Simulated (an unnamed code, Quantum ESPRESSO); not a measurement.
# Work function of Al(100), 5 layers, one monolayer of Ni on bridge sites, part 3 of 6

How much energy does it take to lift an electron out of Al(100), 5 layers, one monolayer of Ni on bridge sites, and how far do the settings matter?

Quantum ESPRESSO 7.5; plane-wave DFT, PBE, GBRV ultrasoft pseudopotentials; geometry and cross-check by the unnamed code with PAW datasets.

So far. Step 4 (Electrostatic potential): The vacuum is flat to 0.2 meV/Å, so its level is well defined. Inside the slab the curve depends on the local part of the pseudopotentials; only the vacuum level has a meaning of its own. Step 5 (Planar and running averages): Where the running mean is not flat inside, average.x's window, rounded to the grid, doesn't match the spacings there.

## Step 6: Density by pp.x

The density shows how far the electrons spill into the vacuum.

Contents of rho.in:

```
&inputpp
  prefix = 'scf'
  outdir = './out'
  filplot = 'rho.dat'
  plot_num = 0
/
```

The run is started by

```sh
> OMP_NUM_THREADS=1 mpirun -n 4 pp.x -in rho.in > rho.out
```

What it wrote:

```text
[banner, memory and clock lines left out]
Program POST-PROC v.7.5 starts

          URL

     ./out/scf.save/

     IMPORTANT: XC functional enforced from input :
     Exchange-correlation= PBE
                           (   1   4   3   4   0   0   0)
     Any further DFT definition will be discarded
     Please, verify this is what you really want

     Check: negative core charge=   -0.000003

     negative rho (up, down):  4.193E-04 0.000E+00

     Adding external electric field

     Computed dipole along edir(3) :
        Dipole                0.0020 Ry au,          0.0050 Debye
        Dipole field          0.0000 Ry au,

        Potential amp.       -0.0016 Ry
        Total length         49.1631 bohr

     Calling punch_plot, plot_num =   0
     Writing data to file  rho.dat
     Message from routine chdens:
     namelist plot not found or invalid, exiting
```

Hardware: 4 MPI ranks of Arm Neoverse V2, shared host.

Numbers from this step:

```
electrons by integration : 33.00 e
```

Mean over planes. Table of valence density, planar mean by z:

```tsv
z (Å)	valence density, planar mean (e/Å³)
4	3.0e-5
6	0.00540
8	0.149
10	0.167
12	0.168
14	0.165
16	0.164
18	2.00
20	0.0117
22	9.9e-5
```

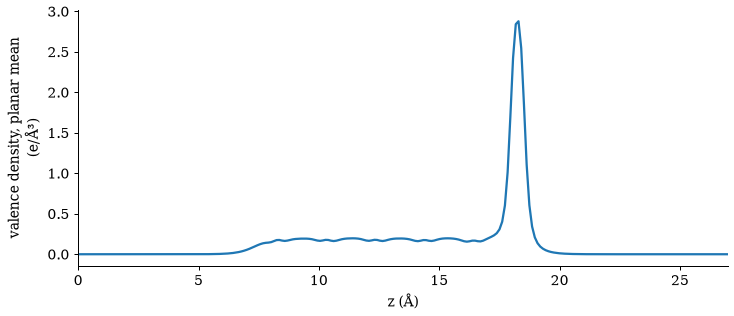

Valence density, planar mean, plotted against z.

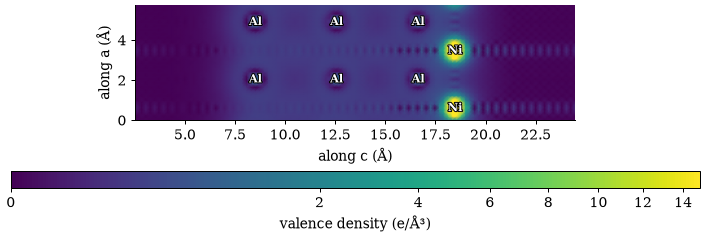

Valence density in the ca plane at fractional y = 0.000, with atoms of Al and Ni within 0.2 Å of it. It is the smooth field of the valence electrons, not physical close to the nuclei. The map starts off the cell's origin, so that atoms lie inside it. The colour scale is stretched toward low values. The far vacuum is left out of the map.

The density integrates to 33.000 electrons, as the 33 of the input ask.

## Step 7: Projections on atomic orbitals

Projections on atomic orbitals tell which layers and orbitals hold the states near the zero of energy.

Contents of pdos.in:

```
&projwfc
  prefix = 'scf'
  outdir = './out'
  filpdos = 'pdos'
  Emin = -6.695
  Emax = 5.305
  DeltaE = 0.1
  ngauss = 0
  degauss = 0.01
/
```

The run is started by

```sh
> OMP_NUM_THREADS=1 mpirun -n 4 projwfc.x -in pdos.in > pdos.out
```

What it wrote:

```text
[banner, memory and clock lines left out]
Program PROJWFC v.7.5 starts

          URL

     ./out/scf.save/

     IMPORTANT: XC functional enforced from input :
     Exchange-correlation= PBE
                           (   1   4   3   4   0   0   0)
     Any further DFT definition will be discarded
     Please, verify this is what you really want

     Check: negative core charge=   -0.000003

     negative rho (up, down):  4.193E-04 0.000E+00

     Adding external electric field

     Computed dipole along edir(3) :
        Dipole                0.0020 Ry au,          0.0050 Debye
        Dipole field          0.0000 Ry au,

        Potential amp.       -0.0016 Ry
        Total length         49.1631 bohr

     Gaussian broadening (read from input): ngauss,degauss=   0    0.010000

     Calling projwave ....
     one sub-group per band group will be used

     linear algebra parallelized on   4 procs

  Problem Sizes
  natomwfc =           33
  nx       =           17
  nbnd     =           21
  nkstot   =           34
  npwx     =         1720
  nkb      =           63

     Atomic states used for projection
     (read from pseudopotential files):

     state #   1: atom   1 (Al ), wfc  1 (l=0 m= 1)
     state #   2: atom   1 (Al ), wfc  2 (l=1 m= 1)
     state #   3: atom   1 (Al ), wfc  2 (l=1 m= 2)
     state #   4: atom   1 (Al ), wfc  2 (l=1 m= 3)
     state #   5: atom   2 (Al ), wfc  1 (l=0 m= 1)
     state #   6: atom   2 (Al ), wfc  2 (l=1 m= 1)
     state #   7: atom   2 (Al ), wfc  2 (l=1 m= 2)
     state #   8: atom   2 (Al ), wfc  2 (l=1 m= 3)
     state #   9: atom   3 (Al ), wfc  1 (l=0 m= 1)
     state #  10: atom   3 (Al ), wfc  2 (l=1 m= 1)
     state #  11: atom   3 (Al ), wfc  2 (l=1 m= 2)
     state #  12: atom   3 (Al ), wfc  2 (l=1 m= 3)
     state #  13: atom   4 (Al ), wfc  1 (l=0 m= 1)
     state #  14: atom   4 (Al ), wfc  2 (l=1 m= 1)
     state #  15: atom   4 (Al ), wfc  2 (l=1 m= 2)
     state #  16: atom   4 (Al ), wfc  2 (l=1 m= 3)
     state #  17: atom   5 (Al ), wfc  1 (l=0 m= 1)
     state #  18: atom   5 (Al ), wfc  2 (l=1 m= 1)
     state #  19: atom   5 (Al ), wfc  2 (l=1 m= 2)
     state #  20: atom   5 (Al ), wfc  2 (l=1 m= 3)
     state #  21: atom   6 (Ni ), wfc  1 (l=0 m= 1)
     state #  22: atom   6 (Ni ), wfc  2 (l=1 m= 1)
     state #  23: atom   6 (Ni ), wfc  2 (l=1 m= 2)
     state #  24: atom   6 (Ni ), wfc  2 (l=1 m= 3)
     state #  25: atom   6 (Ni ), wfc  3 (l=2 m= 1)
     state #  26: atom   6 (Ni ), wfc  3 (l=2 m= 2)
     state #  27: atom   6 (Ni ), wfc  3 (l=2 m= 3)
     state #  28: atom   6 (Ni ), wfc  3 (l=2 m= 4)
     state #  29: atom   6 (Ni ), wfc  3 (l=2 m= 5)
     state #  30: atom   6 (Ni ), wfc  4 (l=0 m= 1)
     state #  31: atom   6 (Ni ), wfc  5 (l=1 m= 1)
     state #  32: atom   6 (Ni ), wfc  5 (l=1 m= 2)
     state #  33: atom   6 (Ni ), wfc  5 (l=1 m= 3)

[... projections of each state ...]
Lowdin Charges:

     Atom #   1: total charge =   2.9577, s =  1.1017,
     Atom #   1: total charge =   2.9577, p =  1.8560, pz=  0.5820, px=  0.6368, py=  0.6373,
     Atom #   1: total charge =   2.9577, d =  0.0000, dz2=  0.0000, dxz=  0.0000, dyz=  0.0000, dx2-y2=  0.0000, dxy=  0.0000,
     Atom #   2: total charge =   2.9425, s =  0.9077,
     Atom #   2: total charge =   2.9425, p =  2.0348, pz=  0.6829, px=  0.6763, py=  0.6757,
     Atom #   2: total charge =   2.9425, d =  0.0000, dz2=  0.0000, dxz=  0.0000, dyz=  0.0000, dx2-y2=  0.0000, dxy=  0.0000,
     Atom #   3: total charge =   2.9811, s =  0.9490,
     Atom #   3: total charge =   2.9811, p =  2.0321, pz=  0.6624, px=  0.6830, py=  0.6867,
     Atom #   3: total charge =   2.9811, d =  0.0000, dz2=  0.0000, dxz=  0.0000, dyz=  0.0000, dx2-y2=  0.0000, dxy=  0.0000,
     Atom #   4: total charge =   2.9440, s =  0.9157,
     Atom #   4: total charge =   2.9440, p =  2.0283, pz=  0.6878, px=  0.6674, py=  0.6731,
     Atom #   4: total charge =   2.9440, d =  0.0000, dz2=  0.0000, dxz=  0.0000, dyz=  0.0000, dx2-y2=  0.0000, dxy=  0.0000,
     Atom #   5: total charge =   2.7980, s =  0.8530,
     Atom #   5: total charge =   2.7980, p =  1.9450, pz=  0.7001, px=  0.6393, py=  0.6056,
     Atom #   5: total charge =   2.7980, d =  0.0000, dz2=  0.0000, dxz=  0.0000, dyz=  0.0000, dx2-y2=  0.0000, dxy=  0.0000,
     Atom #   6: total charge =  18.0501, s =  2.5282,
     Atom #   6: total charge =  18.0501, p =  6.7105, pz=  2.1958, px=  2.2951, py=  2.2196,
     Atom #   6: total charge =  18.0501, d =  8.8114, dz2=  1.6738, dxz=  1.7668, dyz=  1.8564, dx2-y2=  1.6283, dxy=  1.8862,
     Spilling Parameter:   0.0099
```

Hardware: 4 MPI ranks.

Read from the output:

* spilling of the projection: 0.0099

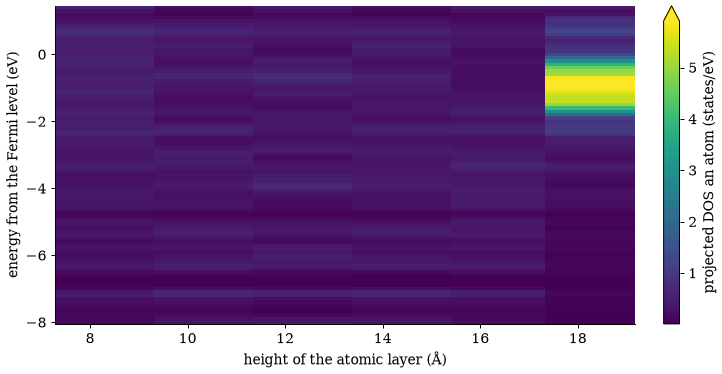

Projected DOS an atom over height of the atomic layer and energy from the Fermi level. Columns are the atomic layers from the bottom up.

The atomic orbitals miss 1.0 % of the occupied states; for empty states the projections can miss much more.

## Step 8: Ground state: open boundaries by the effective screening medium

Open boundaries by another road: assume_isolated = 'esm' with bc1, the slab centred on z = 0.

Contents of esm.in:

```
&control
  prefix = 'esm'
  outdir = './out'
  pseudo_dir = './pseudo'
  calculation = 'scf'
  tprnfor = .true.
/
&system
  ibrav = 0
  nat = 6
  ntyp = 2
  ecutwfc = 40
  ecutrho = 200
  occupations = 'smearing'
  smearing = 'mv'
  degauss = 0.02
  assume_isolated = 'esm'
  esm_bc = 'bc1'
/
&electrons
  conv_thr = 1e-07
  mixing_beta = 0.4
  electron_maxstep = 120
  mixing_mode = 'local-TF'
/
ATOMIC_SPECIES
  Al  26.9815  al_pbe_v1.uspp.F.UPF
  Ni  58.6934  ni_pbe_v1.4.uspp.F.UPF
CELL_PARAMETERS angstrom
  2.86378246380000 0.00000000000000 0.00000000000000
  0.00000000000000 2.86378246380000 0.00000000000000
  0.00000000000000 0.00000000000000 27.10000000000000
ATOMIC_POSITIONS crystal
  Al  0.000000000000 0.000000000000 -0.183555709832
  Al  0.500000000000 0.500000000000 -0.108832462532
  Al  0.000000000000 0.000000000000 -0.034109215332
  Al  0.500000000000 0.500000000000 0.041066295775
  Al  0.000000000000 0.000000000000 0.116013898281
  Ni  0.500000000000 0.000000000000 0.183555709832
K_POINTS automatic
  8 8 1 0 0 0
```

The run is started by

```sh
> OMP_NUM_THREADS=1 mpirun -n 4 pw.x -nk 4 -in esm.in > esm.out
```

What it wrote:

```text
[banner, memory and clock lines left out]
Program PWSCF v.7.5 starts
[citation notice left out]

[...]
Message from routine setup:
[...]
bravais-lattice index     =            0
     lattice parameter (alat)  =       5.4118  a.u.
     unit-cell volume          =    1499.8435 (a.u.)^3
     number of atoms/cell      =            6
     number of atomic types    =            2
     number of electrons       =        33.00
     number of Kohn-Sham states=           21
     kinetic-energy cutoff     =      40.0000  Ry
     charge density cutoff     =     200.0000  Ry
     scf convergence threshold =      1.0E-07
     mixing beta               =       0.4000
     number of iterations used =            8  local-TF  mixing
     Exchange-correlation=  SLA  PW   PBX  PBC
                           (   1   4   3   4   0   0   0)

     Effective Screening Medium Method
     Boundary Conditions: Vacuum-Slab-Vacuum
     total charge in unit cell        =   0.0000
     grid points for fit at edges     =        4

[...]
PseudoPot. # 1 for Al read from file:
     ./pseudo/al_pbe_v1.uspp.F.UPF
     Pseudo is Ultrasoft + core correction, Zval =  3.0
     Generated by new atomic code, or converted to UPF format
     Using radial grid of  893 points,  3 beta functions with:
                l(1) =   0
                l(2) =   1
                l(3) =   2
     Q(r) pseudized with  8 coefficients,  rinner =    0.900   0.900   0.900
                                                       0.900   0.900

     PseudoPot. # 2 for Ni read from file:
     ./pseudo/ni_pbe_v1.4.uspp.F.UPF
     Pseudo is Ultrasoft + core correction, Zval = 18.0
     Generated by new atomic code, or converted to UPF format
     Using radial grid of  865 points,  6 beta functions with:
                l(1) =   0
                l(2) =   0
                l(3) =   1
                l(4) =   1
                l(5) =   2
                l(6) =   2
     Q(r) pseudized with 10 coefficients,  rinner =    0.980   0.980   0.980
                                                       0.980   0.980

     atomic species   valence    mass     pseudopotential
     Al                3.00    26.98150     Al( 1.00)
     Ni               18.00    58.69340     Ni( 1.00)

      4 Sym. Ops. (no inversion) found

[...]
number of k points=    25  Marzari-Vanderbilt smearing, width (Ry)=  0.0200
[...]
Dense  grid:    71623 G-vectors     FFT dimensions: (  25,  25, 240)

     Smooth grid:    51267 G-vectors     FFT dimensions: (  24,  24, 216)

     Check: negative core charge=   -0.000003

     Initial potential from superposition of free atoms

     starting charge      30.9877, renormalised to      33.0000

     negative rho (up, down):  1.008E-03 0.000E+00
     Starting wfcs are   33 randomized atomic wfcs

     Self-consistent Calculation

     iteration #  1     ecut=    40.00 Ry     beta= 0.40
     Davidson diagonalization with overlap
     c_bands:  5 eigenvalues not converged
     c_bands:  2 eigenvalues not converged
     ethr =  1.00E-02,  avg # of iterations = 32.3

     negative rho (up, down):  5.636E-01 0.000E+00

     total energy              =    -319.24021442 Ry
     estimated scf accuracy    <     683.82657523 Ry

     iteration #  2     ecut=    40.00 Ry     beta= 0.40
[...]
c_bands:  4 eigenvalues not converged
     c_bands:  4 eigenvalues not converged
     c_bands:  3 eigenvalues not converged
     c_bands:  4 eigenvalues not converged
     c_bands:  5 eigenvalues not converged
     c_bands:  2 eigenvalues not converged
     c_bands:  2 eigenvalues not converged
[...]
negative rho (up, down):  4.514E-01 0.000E+00

[...]
total energy              =    -285.78561126 Ry
     estimated scf accuracy    <     735.27086369 Ry

     iteration #  3     ecut=    40.00 Ry     beta= 0.40
[...]
c_bands:  1 eigenvalues not converged
     c_bands:  2 eigenvalues not converged
     c_bands:  3 eigenvalues not converged
     c_bands:  5 eigenvalues not converged
[...]
negative rho (up, down):  7.546E-01 0.000E+00

[...]
total energy              =    -426.59391012 Ry
     estimated scf accuracy    <     438.27796207 Ry

     iteration #  4     ecut=    40.00 Ry     beta= 0.40
[...]
negative rho (up, down):  1.539E+00 0.000E+00

[...]
total energy              =    -400.28891846 Ry
     estimated scf accuracy    <     401.38897232 Ry

     iteration #  5     ecut=    40.00 Ry     beta= 0.40
[...]
c_bands:  2 eigenvalues not converged
[...]
negative rho (up, down):  1.161E+00 0.000E+00

[...]
total energy              =    -394.60050725 Ry
     estimated scf accuracy    <     256.33232595 Ry

     iteration #  6     ecut=    40.00 Ry     beta= 0.40
[...]
negative rho (up, down):  1.250E+00 0.000E+00

[...]
total energy              =    -378.22718982 Ry
     estimated scf accuracy    <     192.66252962 Ry

[...]
iteration #103     ecut=    40.00 Ry     beta= 0.40
[...]
negative rho (up, down):  3.631E-04 0.000E+00

[...]
total energy              =    -376.69290633 Ry
     estimated scf accuracy    <       0.00000718 Ry

     iteration #104     ecut=    40.00 Ry     beta= 0.40
[...]
negative rho (up, down):  4.020E-04 0.000E+00

[...]
total energy              =    -376.69287938 Ry
     estimated scf accuracy    <       0.00000047 Ry

     iteration #105     ecut=    40.00 Ry     beta= 0.40
[...]
negative rho (up, down):  4.121E-04 0.000E+00

[...]
total energy              =    -376.69289200 Ry
     estimated scf accuracy    <       0.00000064 Ry

     iteration #106     ecut=    40.00 Ry     beta= 0.40
[...]
negative rho (up, down):  4.135E-04 0.000E+00

[...]
End of self-consistent calculation

          k = 0.0000 0.0000 0.0000 (  6479 PWs)   bands (ev):

  -106.6165 -67.1770 -66.9965 -66.9339 -15.0840 -14.2502 -12.8410 -11.0845
    -9.1419  -7.2840  -5.9656  -5.8916  -5.1644  -4.9074  -4.6624  -4.4637
    -2.8681  -0.8952  -0.2196  -0.0358   1.2049

          k = 0.0000 0.1250 0.0000 (  6455 PWs)   bands (ev):

  -106.6163 -67.1768 -66.9962 -66.9371 -14.8026 -13.9706 -12.5646 -10.8115
    -8.8709  -7.0318  -5.8428  -5.8182  -5.1669  -5.1517  -4.5274  -4.3030
    -2.6212  -1.8603  -1.1449  -0.5801   0.0676

[...]
the Fermi energy is    -4.3207 ev

!    total energy              =    -376.69289682 Ry
     estimated scf accuracy    <       0.00000003 Ry
     smearing contrib. (-TS)   =       0.00400051 Ry
     internal energy E=F+TS    =    -376.69689732 Ry

     The total energy is F=E-TS. E is the sum of the following terms:
     one-electron contribution =    3069.48932859 Ry
     hartree contribution      =   -1536.39916176 Ry
     xc contribution           =     -56.82660201 Ry
     ewald contribution        =   -1852.96046214 Ry

     convergence has been achieved in 106 iterations

     negative rho (up, down):  4.135E-04 0.000E+00

     Forces acting on atoms (cartesian axes, Ry/au):

     atom    1 type  1   force =     0.00000000    0.00000000   -0.00577367
     atom    2 type  1   force =     0.00000000    0.00000000    0.00996295
     atom    3 type  1   force =     0.00000000    0.00000000   -0.00337894
     atom    4 type  1   force =     0.00000000    0.00000000   -0.00136592
     atom    5 type  1   force =     0.00000000    0.00000000    0.00290028
     atom    6 type  2   force =     0.00000000    0.00000000   -0.00258294

     Total force =     0.012687     Total SCF correction =     0.000717

[...]
```

Hardware: 4 MPI ranks.

Numbers from this step:

```
free energy                                                    : -5125.1680 eV
Fermi energy                                                   : -4.321 eV
vacuum line at the lower end of the cell, over the Fermi level : 4.332 eV
vacuum line at the upper end of the cell, over the Fermi level : 4.309 eV
```

The potential energy, planar mean oscillates, so the rows of the table below give means over windows of 2.03 Å about each position, cut where the curve ends. Its maxima inside the range that stand out by 2 % of the span (Å: eV): -4.0: -2.02, -1.9: -1.87, 0.1: -1.86, 2.1: -1.93, 4.2: -0.974. Its minima: -5.0: -11.8, -2.9: -12.0, -0.9: -11.8, 1.1: -12.0, 3.2: -11.8, 5.0: -14.9.

Electrostatic potential energy of an electron; zero at the Fermi level. The potential energy, planar mean by z; means over each step:

```tsv
z (Å)	potential energy, planar mean (eV)
-12.54	4.33
-10.51	4.33
-8.48	4.32
-6.45	1.71
-4.42	-6.68
-2.39	-6.70
-0.36	-6.62
1.67	-6.74
3.70	-6.63
5.73	-3.20
7.76	4.24
9.79	4.31
11.82	4.31
```

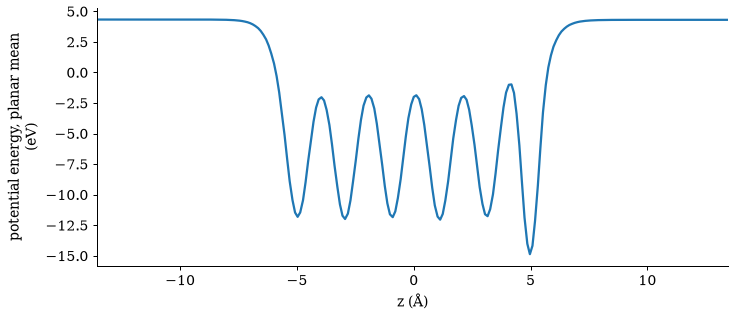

Potential energy, planar mean against z.

The vacuum levels are read from the outermost 0.7 Å of the cell on either side.

The run needed 106 iterations to bring the estimated error under 1e-07 Ry; the largest force on any atom, held or free, is 0.26 eV/Å.

The upper level is 4.309 eV against 4.309 eV from the periodic run.

[end of part 3 of 6]

[Logs are printed without paths, hosts, clocks, repeated set-up lines and the standing remarks that a program may print on its own settings, such as how far it seeks lower states.]

[Hosts, paths, dates, database ids (printed as entryN), source tags and the programs' standing remarks are cut or masked in the printed files.]

[Maps of the electrostatic potential energy from the unnamed code leave out the sawtooth potential of an applied field or a dipole correction, so their vacuum need not be flat; planar profiles and work functions include it.]
